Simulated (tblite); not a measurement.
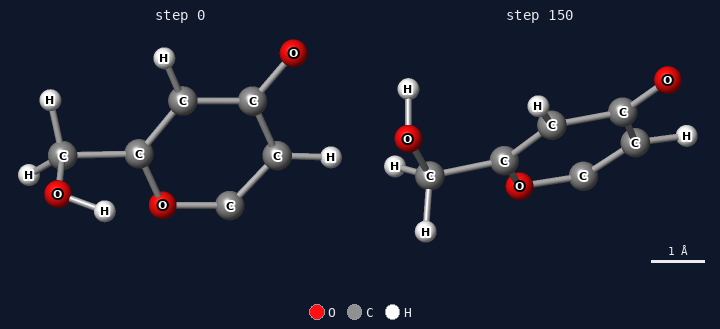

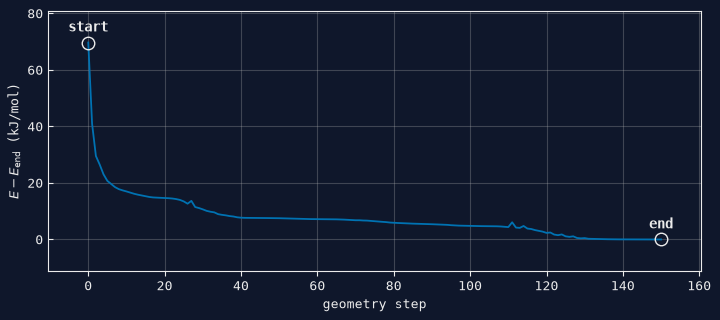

First and last geometry of a relaxation of C6H5O3 (multiplicity 2), with the history of the run. The picture is a ball-and-stick view, seen at a tilt.

Computed with GFN2-xTB geometry optimisation, gas phase in tblite 0.8.0. 

Q: Read the history and describe the run.

A: It converged. The energy falls by 69.7 kJ/mol in 150 geometry steps. The largest move after the best rigid fit is that of an H atom, 2.60 Å. Largest moves by element: H 2.60 Å, O 1.07 Å, C 0.77 Å. Near-neighbour distances that change, for instance: C–C 1.391 → 1.483 Å, C–C 1.377 → 1.452 Å, C–O 1.267 → 1.212 Å, C–C 1.371 → 1.323 Å. Among the angles between lasting bonds that change: O–C–H 114.5° → 106.0°, C–C–O 105.9° → 113.8°, O–C–H 105.0° → 112.0°. Among other motions, torsion angles change about C–C by about 110°, C–O by about 60°.

The GFN2-xTB geometry optimisation behind this (14 atoms in its input) needed 0.8 s of wall time on one thread of AMD EPYC 9B14, with a peak memory of 0.18 GiB. The host was shared, so the time is rough.
